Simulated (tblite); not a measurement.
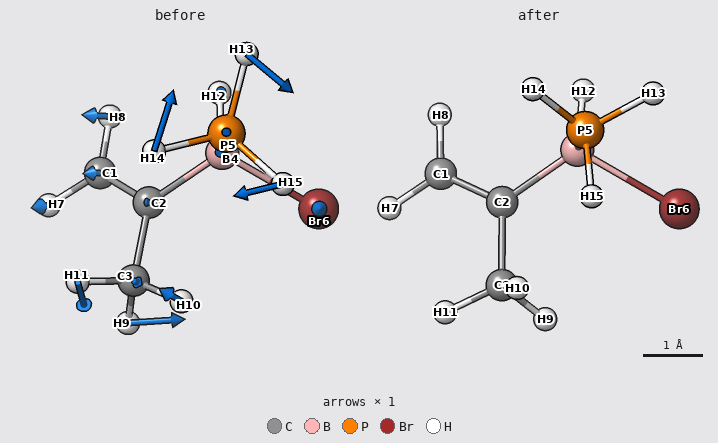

The structure of C$_{3}$H$_{9}$BBrP before (left) and after (right) a relaxation, at one scale. The blue arrows give the displacements, at their true length.

A ball-and-stick model, seen from a free direction.

Computed with GFN2-xTB geometry optimisation, gas phase in tblite 0.8.0. 

Question: Describe what moved and what it gained.

Answer: Over 128 geometry steps the energy falls by 18.9 kcal/mol. The largest move after the best rigid fit is that of H14, 1.12 Å. Largest moves by element: H 1.12 Å, Br 0.42 Å, C 0.35 Å, B 0.23 Å, P 0.16 Å. Near-neighbour distances that change, for instance: P5–Br6 3.213 → 2.846 Å, B4–P5 1.865 → 1.939 Å, P5–H13 1.417 → 1.379 Å, P5–H15 1.414 → 1.377 Å. Among the angles between lasting bonds that change: P5–B4–Br6 111.6° → 91.8°, B4–P5–H14 110.9° → 127.7°, H13–P5–H14 111.9° → 98.6°. Among other motions, groups turn about C2–C3 by about 55°, B4–P5 by about 45°.

The GFN2-xTB geometry optimisation behind this (15 atoms in its input) took 1.4 s on one thread of Arm Neoverse N1, with a peak memory of 0.18 GiB. The host was shared, so the time is rough.
